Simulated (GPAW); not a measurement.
# Eigenchannels: methylbenzenedithiol between two Pd chains

The transmission of methylbenzenedithiol between two Pd chains is taken apart here into eigenchannels, independent ways through the junction (PBE in GPAW, DZP basis). They are numbered by size at each energy, so that one number can stand for different waves at different energies. Both spins are treated alike.

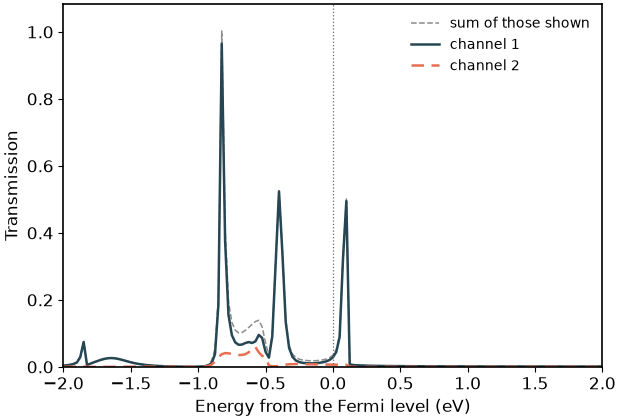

At the Fermi level channel 1, channel 2 and channel 3 pass 0.03, 0.01 and 0.00 of an electron wave for each spin; at low temperature one of them carries about 80 % of the current.

Unless a measurement is named, the values are calculated.

The run (GPAW, transmission, PBE, LCAO, H6Pd16C7S2, 31 atoms, k-mesh 1×1×2, basis dzp, transverse mesh 1×1) took 8.5 min on 1 thread of Arm Neoverse V2, shared host.
